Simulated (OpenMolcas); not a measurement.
**Run report: CH$_{6}$BO (charge −1), energy and gradient calculation (part 1 of 2)**

System: CH$_{6}$BO, charge −1, SMILES [H][B-]([H])([H])OC.
Method: HF/STO-3G, RHF (OpenMolcas 26.06).

The geometry comes from this level: GFN2-xTB.

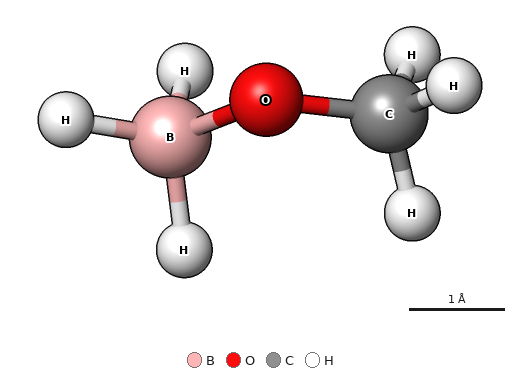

The structure (ball-and-stick view, seen at a tilt). Bond lengths as drawn: B–H 1.21 to 1.24 Å, B–O 1.52 Å, C–H 1.11 Å and C–O 1.36 Å.

**Key numbers**

| quantity | value |
| --- | --- |
| outcome | converged |
| total energy | −139.004864 hartree |
| basis functions | 21 |
| largest force | 3.226 eV/Å |
| HOMO | −0.77 eV |
| LUMO | 23.54 eV |
| hardware | 1 thread of Arm Neoverse V2, 24 GiB of memory available, shared host |
| wall time | 1.6 s |
| peak memory | 0.37 GiB |

**Input**
```
&GATEWAY
 BasLib=$CurrDir
 BasisSet
 B.STO-3G....
 B1 -0.386150 0.614300 -0.974770 angstrom
 End of Basis
 BasisSet
 O.STO-3G....
 O2 -0.355250 0.555070 0.544390 angstrom
 End of Basis
 BasisSet
 C.STO-3G....
 C3 0.327350 -0.522760 1.024140 angstrom
 End of Basis
 BasisSet
 H.STO-3G....
 H4 -0.106050 -1.489310 0.690250 angstrom
 H5 0.310150 -0.511210 2.129510 angstrom
 H6 1.391020 -0.534720 0.703660 angstrom
 H7 0.764650 0.670900 -1.420030 angstrom
 H8 -1.008470 1.611420 -1.270020 angstrom
 H9 -0.937270 -0.393690 -1.427130 angstrom
 End of Basis

&SEWARD

&SCF
 Charge=-1
 Thresholds=1e-10 1e-07 1e-07 1e-05
 PrOrbitals=1 2

&ALASKA
```

Command:
```bash
export MOLCAS_MEM=1860
pymolcas mol.inp > mol.log
```

**What the program printed**
```
--- Start Module: gateway ---

                                              &GATEWAY

                       available to each process: 1.9 GB of memory, 1 thread

 Basis Set     1 Label: B.STO-3G....
 Basis set is read from library:.
 basistype.tbl is not found

 Basis Set     2 Label: O.STO-3G....
 Basis set is read from library:.
 basistype.tbl is not found

 Basis Set     3 Label: C.STO-3G....
 Basis set is read from library:.
 basistype.tbl is not found

 Basis Set     4 Label: H.STO-3G....
 Basis set is read from library:.
 basistype.tbl is not found

++    Symmetry information:
      ---------------------

                    Character Table for C1

                             E
                    a        1  x, y, xy, Rz, z, xz, Ry, yz, Rx, I
--

++    Basis set information:
      ----------------------

      Basis set label: B.STO-3G.........

      Electronic valence basis set:
      ------------------
      Associated Effective Charge   5.000000 au
      Associated Actual Charge      5.000000 au
      Nuclear Model: Point charge

      Shell  nPrim  nBasis  Cartesian Spherical Contaminant
         s       6       2        X
         p       3       1        X

      Basis set label: O.STO-3G.........

      Electronic valence basis set:
      ------------------
      Associated Effective Charge   8.000000 au
      Associated Actual Charge      8.000000 au
      Nuclear Model: Point charge

      Shell  nPrim  nBasis  Cartesian Spherical Contaminant
         s       6       2        X
         p       3       1        X

      Basis set label: C.STO-3G.........

      Electronic valence basis set:
      ------------------
      Associated Effective Charge   6.000000 au
      Associated Actual Charge      6.000000 au
      Nuclear Model: Point charge

      Shell  nPrim  nBasis  Cartesian Spherical Contaminant
         s       6       2        X
         p       3       1        X

      Basis set label: H.STO-3G.........

      Electronic valence basis set:
      ------------------
      Associated Effective Charge   1.000000 au
      Associated Actual Charge      1.000000 au
      Nuclear Model: Point charge

      Shell  nPrim  nBasis  Cartesian Spherical Contaminant
         s       3       1        X
--

++    Molecular structure info:
      -------------------------

                    ************************************************
                    **** Cartesian Coordinates / bohr, angstrom ****
                    ************************************************

     Center  Label                x              y              z                     x              y              z
        1      B1              -0.729718       1.160859      -1.842048             -0.386150       0.614300      -0.974770
        2      O2              -0.671325       1.048930       1.028748             -0.355250       0.555070       0.544390
        3      C3               0.618602      -0.987873       1.935344              0.327350      -0.522760       1.024140
        4      H4              -0.200405      -2.814388       1.304383             -0.106050      -1.489310       0.690250
        5      H5               0.586099      -0.966047       4.024191              0.310150      -0.511210       2.129510
        6      H6               2.628647      -1.010474       1.329725              1.391020      -0.534720       0.703660
        7      H7               1.444979       1.267817      -2.683468              0.764650       0.670900      -1.420030
        8      H8              -1.905732       3.045142      -2.399990             -1.008470       1.611420      -1.270020
        9      H9              -1.771184      -0.743966      -2.696885             -0.937270      -0.393690      -1.427130

                    ***************************************
                    *    InterNuclear Distances / bohr    *
                    ***************************************

               1 B1            2 O2            3 C3            4 H4            5 H5            6 H6
    1 B1       0.000000
    2 O2       2.873571        0.000000
    3 C3       4.550133        2.575732        0.000000
    4 H4       5.097332        3.901662        2.098819        0.000000
    5 H5       6.377136        3.822816        2.089213        3.381169        0.000000
    6 H6       5.104257        3.901480        2.099421        3.355337        3.381438        0.000000
    7 H7       2.334252        4.278692        5.206195        5.939246        7.121833        4.764178
    8 H8       2.290160        4.155101        6.436816        7.138951        7.973014        7.135782
    9 H9       2.333186        4.278377        5.218056        4.771178        7.125935        5.970186

               7 H7            8 H8            9 H9
    7 H7       0.000000
    8 H8       3.803487        0.000000
    9 H9       3.793568        3.803103        0.000000

                    *******************************************
                    *    InterNuclear Distances / angstrom    *
                    *******************************************

               1 B1            2 O2            3 C3            4 H4            5 H5            6 H6
    1 B1       0.000000
    2 O2       1.520628        0.000000
    3 C3       2.407827        1.363019        0.000000
    4 H4       2.697392        2.064671        1.110647        0.000000
    5 H5       3.374635        2.022947        1.105564        1.789238        0.000000
    6 H6       2.701057        2.064575        1.110965        1.775568        1.789380        0.000000
    7 H7       1.235233        2.264186        2.755000        3.142914        3.768712        2.521095
    8 H8       1.211901        2.198785        3.406216        3.777770        4.219137        3.776093
    9 H9       1.234669        2.264019        2.761276        2.524799        3.770883        3.159286

               7 H7            8 H8            9 H9
    7 H7       0.000000
    8 H8       2.012718        0.000000
    9 H9       2.007470        2.012516        0.000000

                    **************************************
                    *    Valence Bond Angles / degree    *
                    **************************************
                          Atom centers                 Phi
                      2 O2       1 B1       7 H7       110.06
                      2 O2       1 B1       8 H8       106.61
                      2 O2       1 B1       9 H9       110.08
                      7 H7       1 B1       8 H8       110.66
                      7 H7       1 B1       9 H9       108.74
                      8 H8       1 B1       9 H9       110.69
                      1 B1       2 O2       3 C3       113.12
                      2 O2       3 C3       4 H4       112.76
                      2 O2       3 C3       5 H5       109.62
                      2 O2       3 C3       6 H6       112.73
                      4 H4       3 C3       5 H5       107.67
                      4 H4       3 C3       6 H6       106.11
                      5 H5       3 C3       6 H6       107.66

           ***************************************************************
           *              Valence Dihedral Angles / degree               *
           ***************************************************************
                    Atom centers                       Phi1     Phi2     Theta
           3 C3       2 O2       1 B1       7 H7        113.12   110.06   -59.53
           3 C3       2 O2       1 B1       8 H8        113.12   106.61  -179.59
           3 C3       2 O2       1 B1       9 H9        113.12   110.08    60.31
           1 B1       2 O2       3 C3       4 H4        113.12   112.76   -59.82
           1 B1       2 O2       3 C3       5 H5        113.12   109.62  -179.77
           1 B1       2 O2       3 C3       6 H6        113.12   112.73    60.32
--

            Nuclear Potential Energy             75.16376930 au

--- Stop Module: gateway /rc=_RC_ALL_IS_WELL_ ---

--- Start Module: seward ---

                                              &SEWARD

                       available to each process: 1.9 GB of memory, 1 thread

               SEWARD will generate:
                  Multipole Moment integrals up to order  2
                  Kinetic Energy integrals
                  Nuclear Attraction integrals (point charge)
                  One-Electron Hamiltonian integrals
                  Velocity integrals
                  Orbital angular momentum around ( -0.2344   0.3656   0.4055 )
                  Velocity quadrupole around ( -0.2344   0.3656   0.4055 )
                  Two-Electron Repulsion integrals

                   Integrals are discarded if absolute value <: 1.00E-14
                   Integral cutoff threshold is set to       <: 1.00E-16

            Nuclear Potential Energy             75.16376930 au

      Basis set specifications :
      Symmetry species         a
      Basis functions           21

--- Stop Module: seward /rc=_RC_ALL_IS_WELL_ ---

--- Start Module: scf ---

                                                &SCF

                       available to each process: 1.9 GB of memory, 1 thread

++    Input section:
      --------------

      Header of the integral files:

      Cartesian coordinates in angstrom:
      -----------------------------------------------------
      No.  Label        X            Y            Z
      -----------------------------------------------------
       1   B1        -0.38615000   0.61430000  -0.97477000
       2   O2        -0.35525000   0.55507000   0.54439000
       3   C3         0.32735000  -0.52276000   1.02414000
       4   H4        -0.10605000  -1.48931000   0.69025000
       5   H5         0.31015000  -0.51121000   2.12951000
       6   H6         1.39102000  -0.53472000   0.70366000
       7   H7         0.76465000   0.67090000  -1.42003000
       8   H8        -1.00847000   1.61142000  -1.27002000
       9   H9        -0.93727000  -0.39369000  -1.42713000
      -----------------------------------------------------
      Nuclear repulsion energy =   75.16376930
--

++    Orbital specifications:
      -----------------------

      Symmetry species               1
                                     a
      Frozen orbitals                0
      Aufbau                        13
      Start temperature = 0.500
      End temperature   = 0.010
      Temperature Factor= 0.460
      Deleted orbitals               0
      Total number of orbitals      21
      Number of basis functions     21
--

      Molecular charge                          -1.000

++    Optimization specifications:
      ----------------------------

      SCF Algorithm: Conventional
      Minimized density differences are used
      Number of density matrices in core                 5
      Maximum number of NDDO SCF iterations            400
      Maximum number of HF SCF iterations              400
      Threshold for SCF energy change             1.00E-10
      Threshold for density matrix                1.00E-07
      Threshold for Fock matrix                   1.00E-07
      Threshold for linear dependence             1.00E-09
      Threshold at which DIIS is turned on        1.50E-01
      Maximum depth in the DIIS procedure                5
      Maximum depth in the BFGS Hessian update          30
      Threshold at which QNR/C2DIIS is turned on  7.50E-02
      Threshold for Norm(delta) (QNR/C2DIIS)      1.00E-05
      All orbitals punched on: SCFORB
--

      Input vectors read from INPORB
      Orbital file label: *Guess orbitals

++ Convergence information
                                   SCF        iterations: Energy and convergence statistics
```
